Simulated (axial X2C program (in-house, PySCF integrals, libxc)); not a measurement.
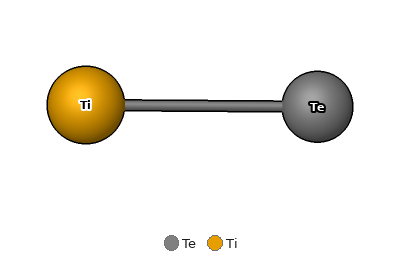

Fig. 1: The molecule at the reference distance of 2.444 Å.

**TeTi: relativistic diatomic calculation**

System: TeTi, single determinant with M_S = 0 and |Λ| = 2 (not the lowest found).
Method: PBE0, spin-free X2C-1e, Te dyall-v3z, Ti dyall-v3z (cores contracted) (axial X2C program (in-house, PySCF integrals, libxc)).

## The input
```
{"zs": [52, 22], "q": 0, "bas": ["dyall-v3z", "dyall-v3z"], "levels": ["PBE0", "HF", "BP86", "M06"], "cc": false, "r0": 2.45, "npts": 10, "nst": 2, "ntry": 6}
```

The line is the task of a batch: nuclear charges, charge, bases, the levels to run, a first guess of the distance and further settings. This report covers PBE0 without spin-orbit coupling. The log is that of the reference distance 2.444 Å.

Hardware: 1 thread of Arm Neoverse N1, 98 GiB of memory available, shared host.

Launched within a batch (the task file carries these settings):
```bash
python <driver script> task.json out
```

## The program's output
```
spin-free X2C-1e  PBE0
basis functions 203  fitting functions 1179  grid points 5804
iter        total energy     max residual
   1      -7647.022500355     1.09e+00
   2      -7647.073610239     1.73e-03
   3      -7647.073639045     2.05e-03
   4      -7647.073653054     1.44e-03
   5      -7647.073657886     3.12e-04
   6      -7647.073658419     9.56e-05
   7      -7647.073658624     5.98e-05
   8      -7647.073658777     6.26e-05
   9      -7647.073658798     1.09e-05
  10      -7647.073658802     7.14e-06
converged
one-electron -10989.17330732  Coulomb 3313.94752456  exact exchange -54.03122053  xc functional -165.51662658  nuclear repulsion 247.69997107
```

## The points of the curve

```
R (Å)   E (hartree)  dipole (D; origin at the first atom, positive when the second is positive)  highest filled (eV)  lowest empty (eV)
2.297  −7647.068881                                                                        5.39                −5.20              −2.71
2.371  −7647.073200                                                                        5.70                −5.28              −2.78
2.444  −7647.073659                                                                        6.04                −5.37              −2.85
2.530  −7647.070591                                                                        6.45                −5.47              −2.93
2.615  −7647.064782                                                                        6.86                −5.57              −3.01
```

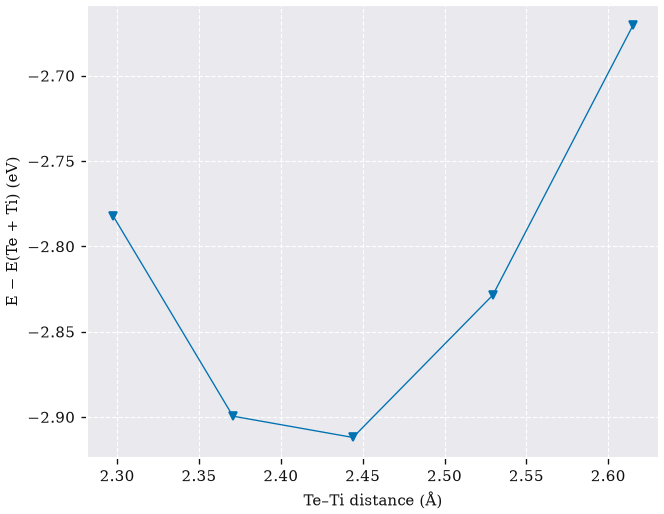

Fig. 2: Energy at 5 bond lengths, for one set of occupations held fixed; the line joins the points. A polynomial of degree 3 through 5 points gives rₑ = 2.417 Å, ωₑ = 355.0 cm⁻¹ and Bₑ = 0.08242 cm⁻¹. The minimum lies 2.92 eV below Te + Ti, each computed as one determinant at the same level.

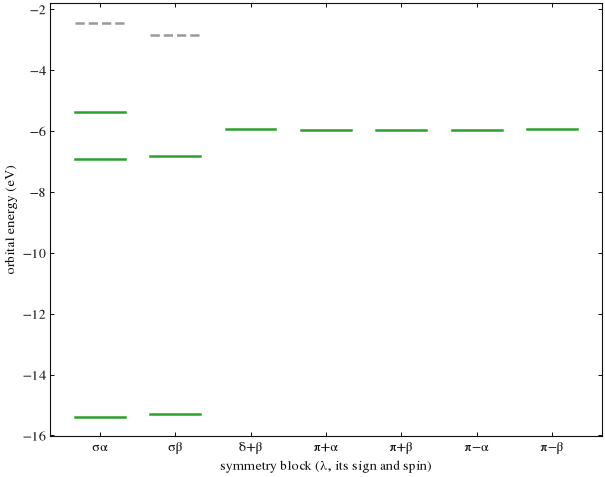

Fig. 3: Orbital energies near the frontier at 2.44 Å, filled (solid) and empty (dashed); a label such as π−α means λ = −1 and α spin. The highest filled orbital (σα; 47 % Ti s, 44 % Ti d) lies at −5.37 eV, the lowest empty one (σβ; 60 % Ti s, 20 % Ti p) at −2.85 eV.

## Key numbers

```tsv
quantity	value
outcome	converged
bond length rₑ	2.417 Å
ωₑ	355.0 cm⁻¹
energy at the minimum	−7647.07387 hartree
depth below the fragments	2.92 eV
largest ⟨S²⟩ along the curve	1.04
wall time	18 s
peak memory	0.43 GiB
```

## Notes

⟨S²⟩ reaches 1.04 where a pure state of this multiplicity has 0.00, so the determinant is spin-contaminated. Limits: 5 of the 10 points asked for were kept.
